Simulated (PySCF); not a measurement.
```xyz
5
charge 0, multiplicity 1
O     1.2436   -0.7184    0.6783
P     0.0817   -0.0442    0.0364
H    -0.9086    0.5275    0.8911
H     0.3489    1.0680   -0.8183
H    -0.7484   -0.8272   -0.8218
```

Describe the molecule in this file.

The molecule is H₃OP. As SMILES it reads `O=[PH3]`. This geometry has C3v symmetry. Coordination: 1 P tetrahedral.

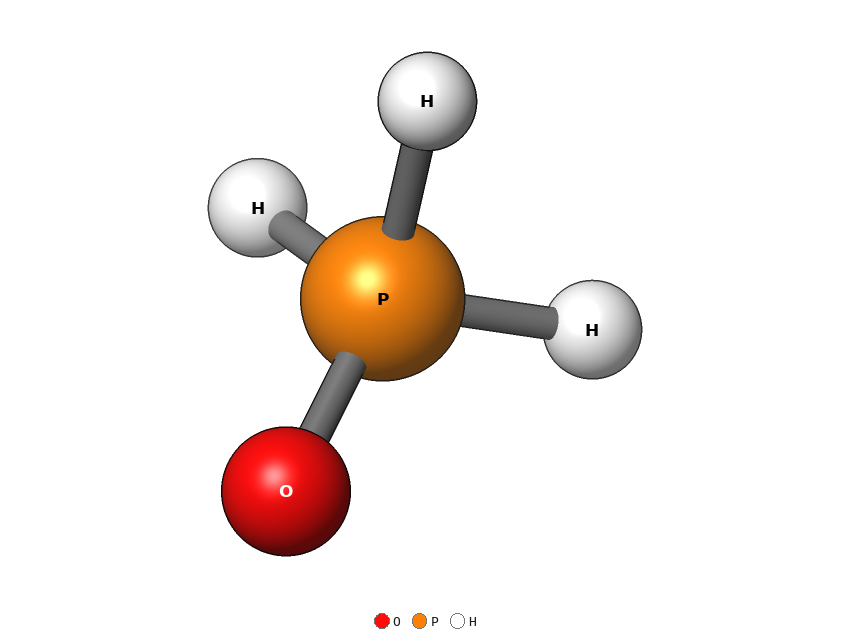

The picture comes from a calculation with PySCF.

The TDDFT PBE0/def2-SVPD run behind this (5 atoms in its input) took 3.4 s of wall time on one thread (processor not recorded).
